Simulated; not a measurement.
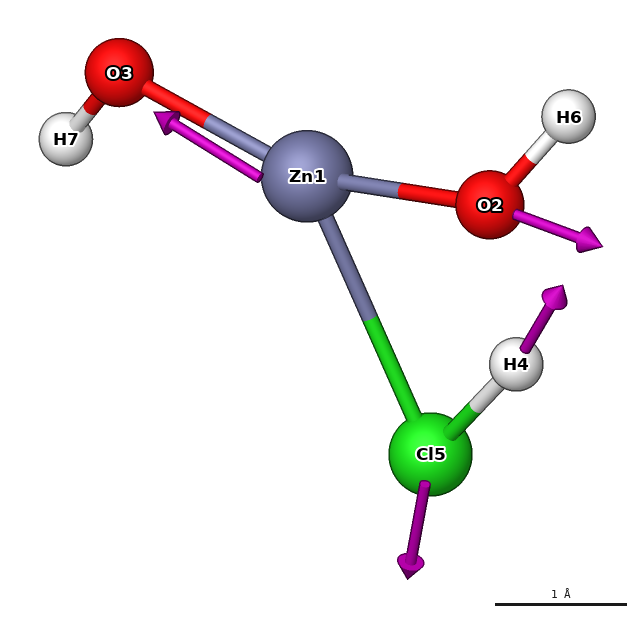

Arrows show the forces on the atoms, 0.7 Å of arrow for 1 eV/Å; forces under a tenth of the largest aren't drawn. Level of theory: PBE0-D4/def2-SVP.

List the force components in the frame of the picture (x right, y up, z towards the viewer), in eV/Å.

```csv
atom,Fx,Fy,Fz
Zn1,−1.17,0.73,−0.53
O2,0.96,−0.36,0.58
O3,0.00,0.00,0.00
H4,0.42,0.71,0.83
Cl5,−0.19,−1.06,−0.86
H6,−0.02,−0.02,−0.02
H7,0.00,0.00,0.00
```

Timing: the PBE0-D4/def2-SVP run behind this (7 atoms in its input) needed 38 s on 4 threads of Arm Neoverse V1. The host was shared, so the time is rough. The program was a development build.
